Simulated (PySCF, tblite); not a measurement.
# CH3O2S−: protonation, NMR shifts

Aim: compute the protonation, NMR shifts of CH3O2S− (`C[S@](=O)[O-]`).

Programs: tblite 0.8.0 and PySCF 2.14.0, with routines of our own; each step states its level. All values are computed. Atoms count from 0.

1 further run of the same task is left out (for a known fault of the program).

## Step 1: The system as given

7 atoms, charge -1, multiplicity 1; geometry from: start built from the parent or by distance geometry.

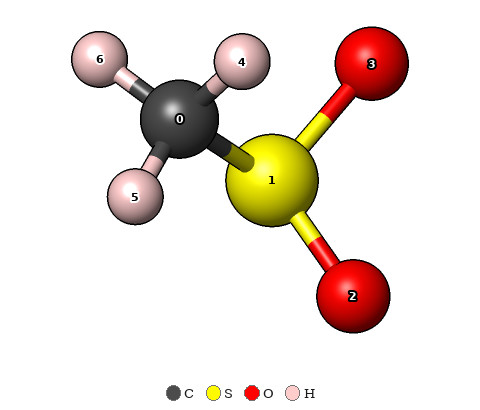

The starting geometry (carbon dark grey, sulfur yellow, oxygen red, hydrogen pink).

## Step 2: Geometry optimisation with GFN2-xTB

The job: settings as JSON, then the geometry in Å.

```
{"job": {"kind": "relax", "xc": "GFN2-xTB", "basis": "xTB"}, "charge": -1, "multiplicity": 1}
C     -0.771800    -0.103000    -0.072100
S      0.954700     0.056000    -0.423400
O      1.805300    -1.064000     0.222400
O      1.482600     1.549000     0.197500
H     -0.982600     0.242700     0.992200
H     -1.101800    -1.157500    -0.159800
H     -1.379800     0.486600    -0.810900
```

Started as:

```console
$ OMP_NUM_THREADS=1 python redox_run.py task.json out
```

This one command runs all jobs of the session in turn.

The log of the run:

```text
step      E/eV     max force
  0    -413.90146    6.656
  1    -414.80208    2.881
  2    -414.95063    2.802
  3    -415.01575    0.576
  4    -415.02903    0.348
  5    -415.03812    0.206
  6    -415.04047    0.186
  7    -415.04342    0.116
  8    -415.04461    0.111
  9    -415.04610    0.133
 10    -415.04723    0.130
 11    -415.04812    0.083
 12    -415.04854    0.057
 13    -415.04886    0.054
 14    -415.04918    0.068
 15    -415.04946    0.061
 16    -415.04963    0.038
 17    -415.04976    0.043
 18    -415.04990    0.046
 19    -415.05005    0.039
 20    -415.05014    0.024
 21    -415.05018    0.019
 22    -415.05022    0.023
 23    -415.05028    0.029
 24    -415.05037    0.041
 25    -415.05048    0.044
 26    -415.05059    0.038
 27    -415.05071    0.033
 28    -415.05093    0.055
 29    -415.05135    0.080
 30    -415.05203    0.096
 31    -415.05268    0.101
 32    -415.05323    0.071
 33    -415.05365    0.075
 34    -415.05404    0.075
 35    -415.05428    0.064
 36    -415.05443    0.036
 37    -415.05454    0.046
 38    -415.05471    0.052
 39    -415.05490    0.045
 40    -415.05507    0.035
 41    -415.05514    0.022
 42    -415.05519    0.052
 43    -415.05526    0.038
 44    -415.05539    0.010
```

Relaxation path: (not every step is listed)

| step | energy from step 0 (eV) | largest force (eV/Å) |
| --- | --- | --- |
| 0 | 0.0000 | 6.6556 |
| 1 | -0.9006 | 2.8812 |
| 2 | -1.0492 | 2.8017 |
| 3 | -1.1143 | 0.5762 |
| 4 | -1.1276 | 0.3477 |
| 5 | -1.1367 | 0.2062 |
| 6 | -1.1390 | 0.1858 |
| 7 | -1.1420 | 0.1165 |
| 8 | -1.1431 | 0.1108 |
| 11 | -1.1467 | 0.0833 |
| 14 | -1.1477 | 0.0683 |
| 17 | -1.1483 | 0.0428 |
| 20 | -1.1487 | 0.0244 |
| 23 | -1.1488 | 0.0293 |
| 26 | -1.1491 | 0.0378 |
| 29 | -1.1499 | 0.0805 |
| 32 | -1.1518 | 0.0710 |
| 35 | -1.1528 | 0.0637 |
| 38 | -1.1533 | 0.0523 |
| 39 | -1.1534 | 0.0451 |
| 40 | -1.1536 | 0.0354 |
| 41 | -1.1537 | 0.0223 |
| 42 | -1.1537 | 0.0520 |
| 43 | -1.1538 | 0.0380 |
| 44 | -1.1539 | 0.0099 |

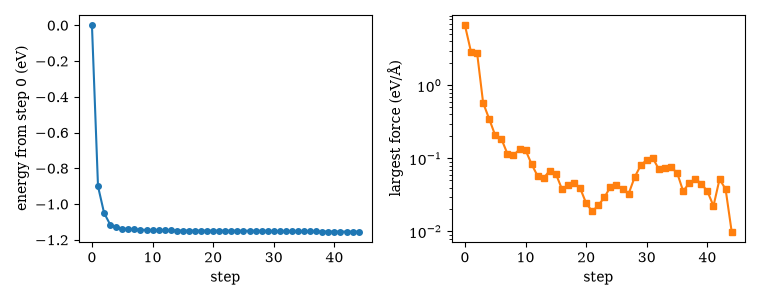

Energy and force, step by step.

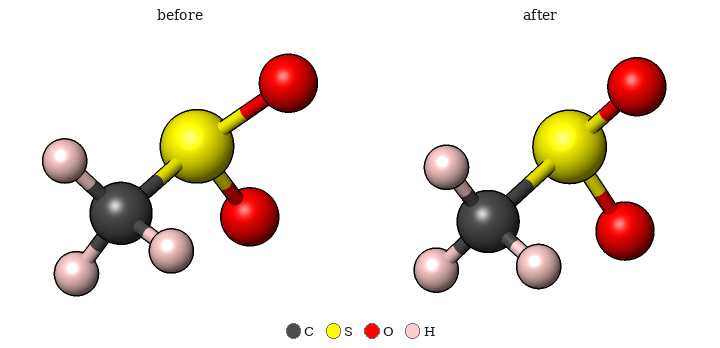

The geometry before (left) and after (right).

Close pairs (by a distance rule), those that changed most:

| bond | before (Å) | after (Å) | change (Å) |
| --- | --- | --- | --- |
| S1–O3 | 1.701 | 1.494 | -0.207 |
| C0–S1 | 1.769 | 1.938 | +0.169 |
| C0–H4 | 1.139 | 1.084 | -0.054 |
| S1–O2 | 1.548 | 1.494 | -0.054 |
| C0–H6 | 1.124 | 1.086 | -0.037 |
| C0–H5 | 1.108 | 1.086 | -0.022 |

The final coordinates are the input of the step that follows.

## Step 3: Infrared spectrum with GFN2-xTB

The job: settings as JSON, then the geometry in Å.

```
{"job": {"kind": "ir", "xc": "GFN2-xTB", "basis": "xTB"}, "charge": -1, "multiplicity": 1}
C     -0.788593    -0.114649    -0.057564
S      1.096821     0.060148    -0.469356
O      1.692825    -0.957862     0.446927
O      1.367947     1.459039    -0.021500
H     -0.920860     0.055909     1.005110
H     -1.105025    -1.119091    -0.324680
H     -1.336448     0.626315    -0.633091
```

The log of the run:

```text
mode    cm-1     km/mol
  1     107.6      0.11
  2     270.4      0.18
  3     339.7      5.31
  4     477.8     35.17
  5     566.8    186.28
  6     778.9      8.91
  7     781.3     82.12
  8    1024.1    230.79
  9    1069.8    516.30
 10    1212.3      0.21
 11    1477.3      1.29
 12    1479.9      0.02
 13    3013.0     37.18
 14    3024.4     97.91
 15    3048.2     48.02
ZPE 111.680  H(298)-E 127.448  G(298)-E 38.329 kJ/mol  S 298.91 J/(mol K)
```

The strongest bands and the atoms that carry them (share of the mass-weighted mode):

| cm⁻¹ | km/mol | atoms |
| --- | --- | --- |
| 478 | 35.2 | O2 35 %, O3 35 %, S1 24 % |
| 567 | 186.3 | C0 42 %, S1 38 % |
| 781 | 82.1 | H4 43 %, C0 17 %, H5 16 %, S1 11 % |
| 1024 | 230.8 | O2 36 %, O3 35 %, S1 28 % |
| 1070 | 516.3 | S1 42 %, O3 29 %, O2 28 % |
| 3013 | 37.2 | H5 47 %, H6 46 % |
| 3024 | 97.9 | H6 46 %, H5 45 % |
| 3048 | 48.0 | H4 89 % |

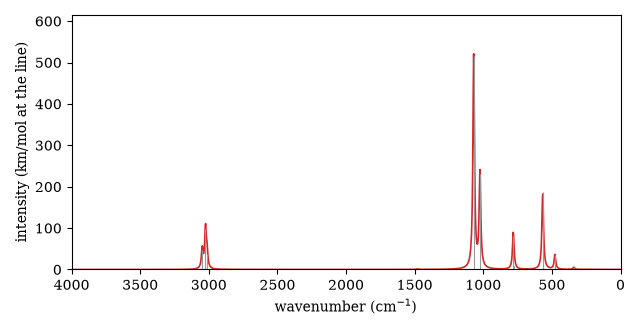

The infrared spectrum from these modes, unscaled. Lines are broadened to a width of 14 cm⁻¹ (Lorentzian).

## Step 4: Relaxing the molecule at PBE0-D3(BJ)/ma-def2-SVP

The job, as its differences from that of step 3:

```diff
@@ -1,2 +1,2 @@
-{"job": {"kind": "ir", "xc": "GFN2-xTB", "basis": "xTB"}, "charge": -1, "multiplicity": 1}
+{"job": {"xc": "PBE0", "basis": "ma-def2-SVP", "d3": "d3bj", "grid": 1, "kind": "geom"}, "charge": -1, "multiplicity": 1}
 C     -0.788593    -0.114649    -0.057564
```

The log of the run:

```text
step   0  E = -587.95085004  max force = 0.028985
step   1  E = -587.95457537  max force = 0.002635
step   2  E = -587.95460623  max force = 0.001633
step   3  E = -587.95461857  max force = 0.000702
step   4  E = -587.95464966  max force = 0.005061
step   5  E = -587.95466039  max force = 0.001367
step   6  E = -587.95466866  max force = 0.000858
step   7  E = -587.95467011  max force = 0.000175
optimisation converged
```

Run time: 45 s. Hardware: 1 thread of Intel Xeon at 2.50GHz, shared host; peak memory 0.36 GiB.

Relaxation path:

| step | energy from step 0 (eV) | largest force component (eV/Å) |
| --- | --- | --- |
| 0 | 0.0000 | 1.4905 |
| 1 | -0.1014 | 0.1355 |
| 2 | -0.1022 | 0.0840 |
| 3 | -0.1025 | 0.0361 |
| 4 | -0.1034 | 0.2602 |
| 5 | -0.1037 | 0.0703 |
| 6 | -0.1039 | 0.0441 |
| 7 | -0.1039 | 0.0090 |

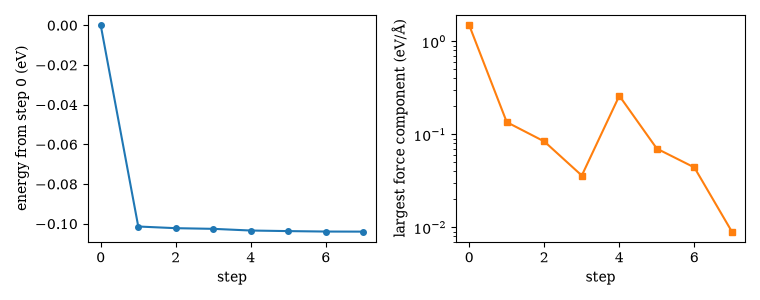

Energy and force, step by step.

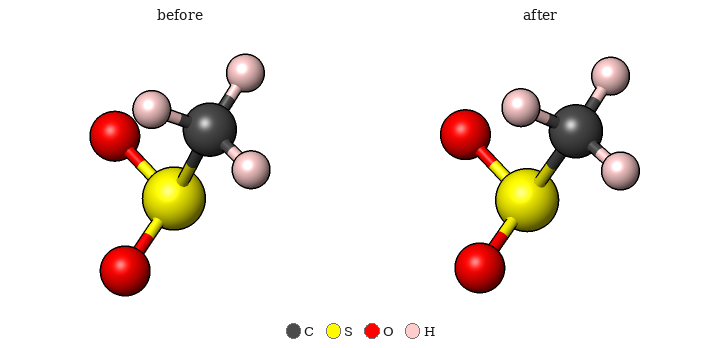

The geometry before (left) and after (right).

Distances of close pairs at the start and the end, largest changes first:

| bond | before (Å) | after (Å) | change (Å) |
| --- | --- | --- | --- |
| C0–S1 | 1.938 | 1.849 | -0.089 |
| S1–O3 | 1.494 | 1.527 | +0.033 |
| S1–O2 | 1.494 | 1.527 | +0.033 |
| C0–H4 | 1.084 | 1.101 | +0.017 |
| C0–H5 | 1.086 | 1.101 | +0.015 |
| C0–H6 | 1.086 | 1.101 | +0.014 |

The next job starts from the end point, and lists it.

| at the end point | value |
| --- | --- |
| point group (found at 0.08 Å tolerance) | Cs |
| rotational constants (GHz, main isotopes) | 8.013, 7.582, 4.561 |

## Step 5: Harmonic vibrations (CH3O2S−): PBE0-D3(BJ)/ma-def2-SVP

The job: settings as JSON, then the geometry in Å.

```
{"job": {"xc": "PBE0", "basis": "ma-def2-SVP", "d3": "d3bj", "grid": 2, "kind": "hessian"}, "charge": -1, "multiplicity": 1}
C     -0.723477    -0.166701    -0.169457
S      1.090576     0.147489    -0.342603
O      1.647321    -0.878432     0.641918
O      1.174882     1.582029     0.173874
H     -0.954210    -0.011688     0.896376
H     -0.944856    -1.203968    -0.464707
H     -1.280459     0.549313    -0.793129
```

The log of the run:

```text
coarse grid: 6744 points
cycle   1  E = -587.6312880792  dE =  6.352e-01  |g| = 1.083e+00  |ddm| = 2.966e+00
cycle   2  E = -586.5076503619  dE =  1.124e+00  |g| = 2.473e+00  |ddm| = 6.008e+00
cycle   3  E = -587.8727693131  dE = -1.365e+00  |g| = 1.726e-01  |ddm| = 5.323e+00
cycle   4  E = -587.8773797038  dE = -4.610e-03  |g| = 1.247e-01  |ddm| = 3.746e-01
cycle   5  E = -587.8814403111  dE = -4.061e-03  |g| = 1.351e-02  |ddm| = 1.460e-01
cycle   6  E = -587.8814865478  dE = -4.624e-05  |g| = 3.598e-03  |ddm| = 2.898e-02
cycle   7  E = -587.8814895960  dE = -3.048e-06  |g| = 1.061e-03  |ddm| = 8.531e-03
final grid: 61488 points
cycle   8  E = -587.9546316596  dE = -3.664e-06  |g| = 1.000e-02  |ddm| = 3.272e-02
cycle   9  E = -587.9545899499  dE =  4.171e-05  |g| = 1.713e-02  |ddm| = 3.129e-02
cycle  10  E = -587.9546534533  dE = -6.350e-05  |g| = 1.970e-03  |ddm| = 1.971e-02
cycle  11  E = -587.9546542949  dE = -8.416e-07  |g| = 2.338e-04  |ddm| = 2.334e-03
cycle  12  E = -587.9546543046  dE = -9.695e-09  |g| = 1.520e-04  |ddm| = 4.170e-04
cycle  13  E = -587.9546543090  dE = -4.392e-09  |g| = 4.306e-05  |ddm| = 1.912e-04
cycle  14  E = -587.9546543094  dE = -3.944e-10  |g| = 9.760e-06  |ddm| = 6.121e-05
cycle  15  E = -587.9546543094  dE = -2.069e-11  |g| = 1.757e-06  |ddm| = 2.291e-05
converged SCF energy = -587.9546543094

mode    cm-1
  1     204.9
  2     307.0
  3     378.3
  4     473.7
  5     614.0
  6     888.0
  7     899.6
  8    1002.4
  9    1081.4
 10    1231.9
 11    1414.1
 12    1418.7
 13    3031.6
 14    3165.3
 15    3167.2
ZPE 115.308  H(298)-E 130.199  G(298)-E 43.126 kJ/mol  S 292.04 J/(mol K)
```

Wall time 2.3 min (1 thread of Intel Xeon at 2.50GHz, shared host); peak memory 1.3 GiB.

Zero-point energy 115.31 kJ/mol (xTB gave 111.68).

## Step 6: Single point (CH₃O₂S−): wB97X-D3(BJ)/ma-def2-TZVP

Geometry: PBE0-D3(BJ)/ma-def2-SVP.

The job, as its differences from that of step 5:

```diff
@@ -1,2 +1,2 @@
-{"job": {"xc": "PBE0", "basis": "ma-def2-SVP", "d3": "d3bj", "grid": 2, "kind": "hessian"}, "charge": -1, "multiplicity": 1}
+{"job": {"kind": "sp", "xc": "wB97X", "basis": "ma-def2-TZVP", "d3": "d3bj", "grid": 2}, "charge": -1, "multiplicity": 1}
 C     -0.723477    -0.166701    -0.169457
```

The log of the run:

```text
coarse grid: 6744 points
cycle   1  E = -588.4625778324  dE =  6.168e-01  |g| = 1.142e+00  |ddm| = 2.123e+00
cycle   2  E = -588.2405983145  dE =  2.220e-01  |g| = 1.649e+00  |ddm| = 2.572e+00
cycle   3  E = -588.7253463339  dE = -4.847e-01  |g| = 6.334e-02  |ddm| = 1.513e+00
cycle   4  E = -588.7264157030  dE = -1.069e-03  |g| = 2.687e-02  |ddm| = 1.285e-01
cycle   5  E = -588.7266326943  dE = -2.170e-04  |g| = 8.511e-03  |ddm| = 5.937e-02
cycle   6  E = -588.7266614859  dE = -2.879e-05  |g| = 2.386e-03  |ddm| = 2.211e-02
cycle   7  E = -588.7266647573  dE = -3.271e-06  |g| = 7.619e-04  |ddm| = 8.555e-03
final grid: 61488 points
cycle   8  E = -588.7335778278  dE = -2.242e-05  |g| = 5.316e-03  |ddm| = 2.145e-02
cycle   9  E = -588.7335758728  dE =  1.955e-06  |g| = 6.348e-03  |ddm| = 7.732e-03
cycle  10  E = -588.7335825623  dE = -6.690e-06  |g| = 5.319e-04  |ddm| = 4.573e-03
cycle  11  E = -588.7335826230  dE = -6.068e-08  |g| = 1.722e-04  |ddm| = 7.002e-04
cycle  12  E = -588.7335826353  dE = -1.234e-08  |g| = 5.208e-05  |ddm| = 4.330e-04
cycle  13  E = -588.7335826375  dE = -2.133e-09  |g| = 2.804e-05  |ddm| = 2.636e-04
converged SCF energy = -588.7335826375
```

It took 13 s on 1 thread of Intel Xeon at 2.50GHz, shared host; peak memory 0.62 GiB.

## Step 7: Geometry optimisation with GFN2-xTB

This step treats CH₄O₂S, `C[S@@](=O)O`.

The job: settings as JSON, then the geometry in Å.

```
{"job": {"kind": "relax", "xc": "GFN2-xTB", "basis": "xTB"}, "charge": 0, "multiplicity": 1}
C     -0.707200    -0.172800    -0.174700
S      1.079800     0.156100    -0.365600
O      1.664800    -0.886000     0.645100
O      1.172400     1.596700     0.153300
H     -0.957400    -0.015500     0.907700
H     -0.955900    -1.205700    -0.473500
H     -1.280000     0.555100    -0.804100
H      1.935000    -0.555000     1.544100
```

The log of the run:

```text
step      E/eV     max force
  0    -422.57023    4.866
  1    -422.91219    1.370
  2    -422.94497    0.375
  3    -422.95128    0.283
  4    -422.95529    0.218
  5    -422.96034    0.255
  6    -422.96509    0.259
  7    -422.97004    0.222
  8    -422.97425    0.233
  9    -422.97698    0.154
 10    -422.97803    0.098
 11    -422.97836    0.042
 12    -422.97854    0.056
 13    -422.97868    0.055
 14    -422.97881    0.039
 15    -422.97890    0.025
 16    -422.97897    0.026
 17    -422.97905    0.032
 18    -422.97917    0.047
 19    -422.97929    0.047
 20    -422.97937    0.030
 21    -422.97941    0.017
 22    -422.97944    0.018
 23    -422.97949    0.028
 24    -422.97955    0.034
 25    -422.97962    0.030
 26    -422.97968    0.024
 27    -422.97973    0.025
 28    -422.97981    0.041
 29    -422.97996    0.069
 30    -422.98022    0.091
 31    -422.98058    0.085
 32    -422.98096    0.056
 33    -422.98126    0.052
 34    -422.98156    0.052
 35    -422.98138    0.253
 36    -422.98222    0.067
 37    -422.98255    0.048
 38    -422.98019    0.481
 39    -422.98285    0.031
 40    -422.98297    0.026
 41    -422.98254    0.279
 42    -422.98319    0.026
 43    -422.98329    0.038
 44    -422.98323    0.230
 45    -422.98353    0.065
 46    -422.98363    0.072
 47    -422.98349    0.326
 48    -422.98411    0.051
 49    -422.98434    0.061
 50    -422.94538    1.711
 51    -422.98453    0.031
 52    -422.98467    0.025
 53    -422.95331    1.577
 54    -422.98490    0.040
 55    -422.98511    0.048
 56    -422.94318    1.734
 57    -422.98530    0.054
 58    -422.98549    0.056
 59    -422.98028    0.424
 60    -422.98671    0.109
 61    -422.98729    0.243
 62    -422.98747    0.096
 63    -422.98791    0.155
 64    -422.98836    0.214
 65    -422.98901    0.178
 66    -422.99000    0.220
 67    -422.99131    0.092
 68    -422.99037    0.391
 69    -422.99212    0.052
 70    -422.99242    0.029
 71    -422.99231    0.221
 72    -422.99282    0.020
 73    -422.99294    0.018
 74    -422.99307    0.045
 75    -422.99313    0.014
 76    -422.99317    0.038
 77    -422.99319    0.043
 78    -422.99325    0.047
 79    -422.99333    0.048
 80    -422.99348    0.053
 81    -422.99369    0.057
 82    -422.99391    0.043
 83    -422.99403    0.031
 84    -422.99409    0.029
 85    -422.99415    0.025
 86    -422.99421    0.021
 87    -422.99427    0.022
 88    -422.99433    0.019
 89    -422.99438    0.019
 90    -422.99441    0.016
 91    -422.99443    0.009
```

Step by step: (not every step is listed) (the energy doesn't fall at every step)

| step | energy from step 0 (eV) | largest force (eV/Å) |
| --- | --- | --- |
| 0 | 0.0000 | 4.8656 |
| 1 | -0.3420 | 1.3700 |
| 2 | -0.3747 | 0.3754 |
| 3 | -0.3811 | 0.2830 |
| 4 | -0.3851 | 0.2184 |
| 5 | -0.3901 | 0.2551 |
| 6 | -0.3949 | 0.2587 |
| 7 | -0.3998 | 0.2224 |
| 8 | -0.4040 | 0.2331 |
| 15 | -0.4087 | 0.0253 |
| 22 | -0.4092 | 0.0178 |
| 29 | -0.4097 | 0.0688 |
| 36 | -0.4120 | 0.0671 |
| 43 | -0.4131 | 0.0381 |
| 50 | -0.3752 | 1.7114 |
| 57 | -0.4151 | 0.0539 |
| 64 | -0.4181 | 0.2136 |
| 71 | -0.4221 | 0.2209 |
| 78 | -0.4230 | 0.0469 |
| 85 | -0.4239 | 0.0247 |
| 86 | -0.4240 | 0.0210 |
| 87 | -0.4240 | 0.0219 |
| 88 | -0.4241 | 0.0193 |
| 89 | -0.4241 | 0.0189 |
| 90 | -0.4242 | 0.0156 |
| 91 | -0.4242 | 0.0088 |

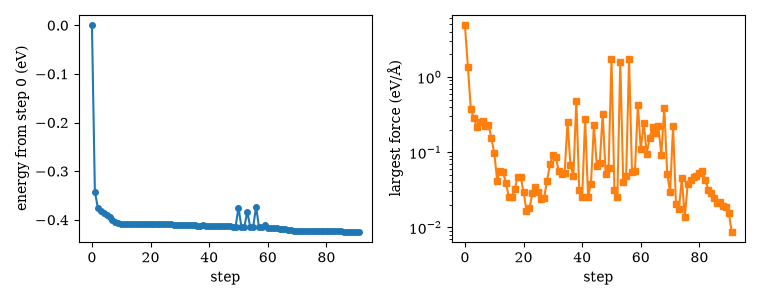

Energy and largest force along the relaxation.

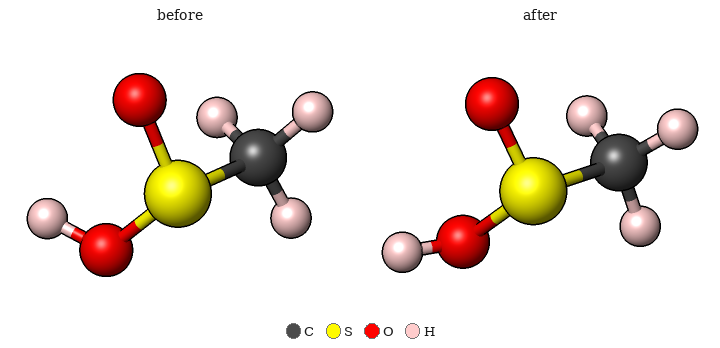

The geometry before (left) and after (right).

Distances of close pairs at the start and the end, largest changes first:

| bond | before (Å) | after (Å) | change (Å) |
| --- | --- | --- | --- |
| S1–O2 | 1.565 | 1.682 | +0.117 |
| S1–O3 | 1.534 | 1.449 | -0.085 |
| C0–H4 | 1.122 | 1.083 | -0.039 |
| O2–H7 | 0.995 | 0.960 | -0.035 |
| C0–H6 | 1.120 | 1.085 | -0.035 |
| C0–H5 | 1.104 | 1.083 | -0.021 |
| C0–S1 | 1.827 | 1.838 | +0.011 |

The end geometry stands in the next job.

[end of part 1 of 3]
